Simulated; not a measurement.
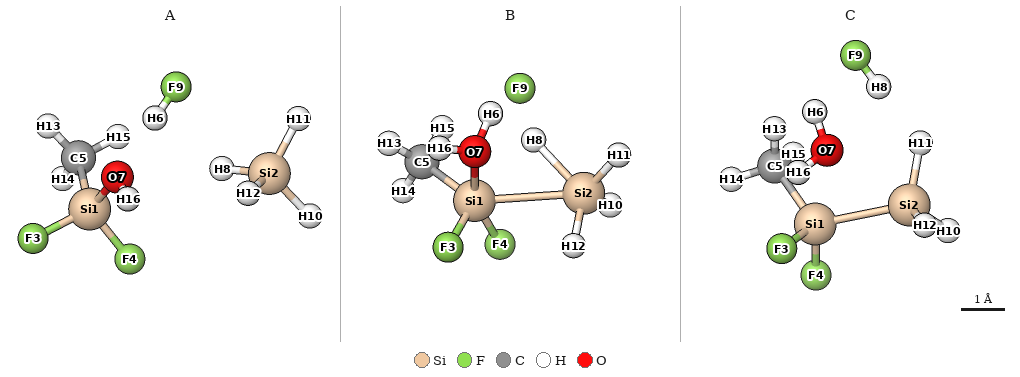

Three geometries of CH9F3OSi2: a saddle point and the two minima that it joins, in shuffled order. A ball-and-stick model, seen from a free direction. Sticks join atoms that are closer than about 1.2 times the sum of their covalent radii (a little more with hydrogen).

Stationary points at PBE0-D4/def2-TZVP, single-point energies with CCSD(T)/CBS, RPA@PBE, CCSD(T), r2SCAN0-D4, BLYP-D4, PBE0-D4 (def2-TZVPP where no basis is named). The energies are electronic, without zero-point or thermal terms, and both ends are the minima reached downhill from the saddle, with any fragments still in contact. CCSD(T)/CBS stands for a frozen-core estimate: MP2 correlation extrapolated from def2-TZVPP and def2-QZVPP, CCSD(T) minus MP2 from the smaller set.

> Identify the saddle point and describe the reaction.

Frame B is the saddle point. Counted by bonded pieces, C holds CH₆F₂Si₂ + HF + H₂O and A holds CH₄F₂OSi + HF + SiH₄. From C over the saddle to A, bonds form: Si1–O7 (3.00 → 1.90 → 1.64 Å), Si2–H8 (2.92 → 1.75 → 1.48 Å), H6–F9 (2.21 → 1.32 → 0.94 Å). Bonds break: Si1–Si2 (2.35 → 2.60 → 4.37 Å), H6–O7 (0.96 → 1.07 → 1.68 Å), H8–F9 (0.93 → 1.29 → 3.06 Å). The saddle has one imaginary mode, 1199i cm⁻¹. With CCSD(T)/CBS the barrier is 41.2 kcal/mol from C and 73.9 kcal/mol from A, and A lies 32.6 kcal/mol below C.

```
      level  barrier from C (kcal/mol)  barrier from A (kcal/mol)  A less C (kcal/mol)
CCSD(T)/CBS                       41.2                       73.9                −32.6
    RPA@PBE                       40.7                       74.2                −33.5
    CCSD(T)                       41.7                       75.1                −33.4
 r2SCAN0-D4                       36.3                       69.2                −32.9
    BLYP-D4                       35.4                       66.0                −30.6
    PBE0-D4                       35.8                       65.1                −29.4
```

Against CCSD(T)/CBS, CCSD(T) comes closest on the barrier from C (+0.5 kcal/mol) and BLYP-D4 misses most (−5.8 kcal/mol).

Run times: 18 of the runs behind this (inputs of 16 atoms) took 2 s to 2.7 min of wall time each (median 4 s), on one NVIDIA H100 GPU, with 4 threads of AMD EPYC 7R13. Among them: BLYP-D4/def2-TZVPP (3 runs), 2 to 3.3 s each; PBE0-D4/def2-TZVPP (3 runs), 2.3 to 2.4 s each; r2SCAN0-D4/def2-TZVPP (3 runs), 2.2 to 3.9 s each; CCSD(T)/def2-TZVPP (3 runs), 12 to 18 s each; PBE0-D4/def2-TZVP vibrational analysis (3 runs), 1.9 to 2.7 min each. The times give a sense of scale, and aren't a controlled comparison. The hosts and some GPUs were shared, and the program was a development build.
